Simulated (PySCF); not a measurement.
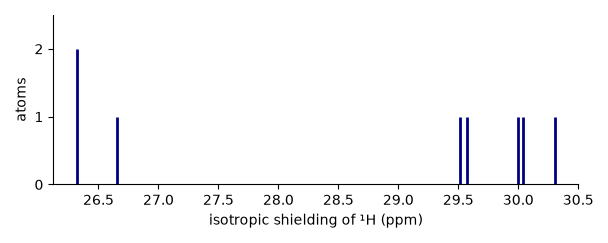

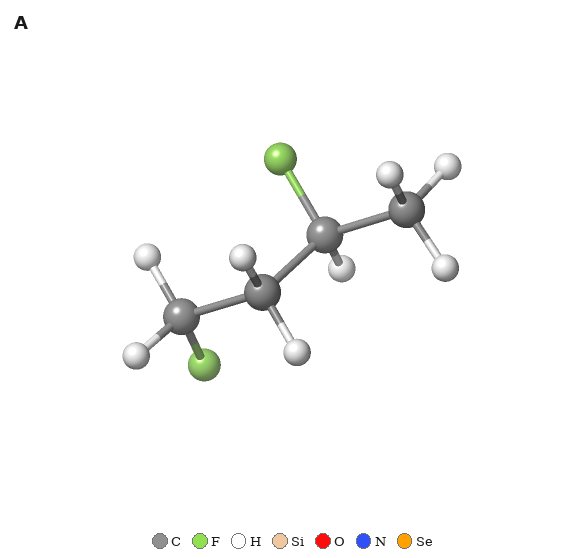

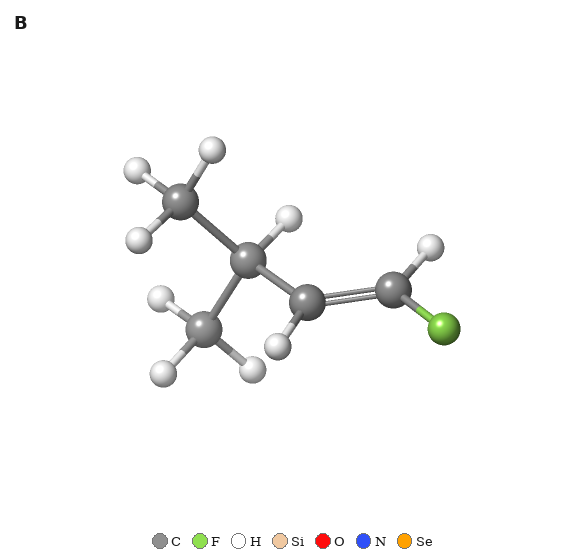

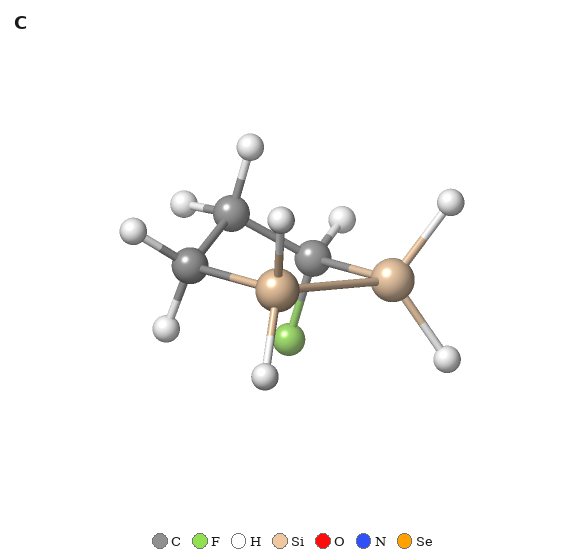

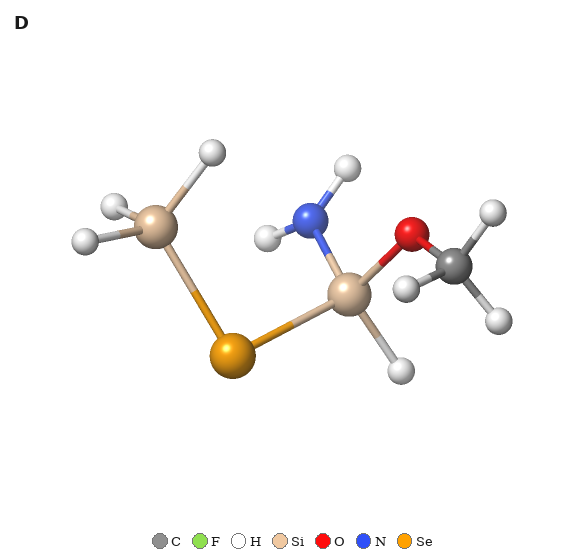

The sticks are computed shieldings of one of the molecules, for one fixed geometry (PBE0-D3(BJ)/def2-SVP) with near-equal lines merged to their mean. Low shielding means a high chemical shift. Method: GIAO BP86/pcSseg-1 NMR shielding, non-relativistic, gas phase (PySCF 2.14.0).

**Match the spectrum to a structure.**

A, `C[C@H](F)CCF`. Its 8 H atoms give lines at 26.32 (2 atoms), 26.65, 29.51, 29.57, 30.00, 30.04, 30.30 ppm.

Timing: 4 timed runs behind this (BP86/pcSseg-1 NMR shielding; inputs of 14 to 15 atoms) took 19 to 28 s of wall time each, on one thread (processor not recorded).
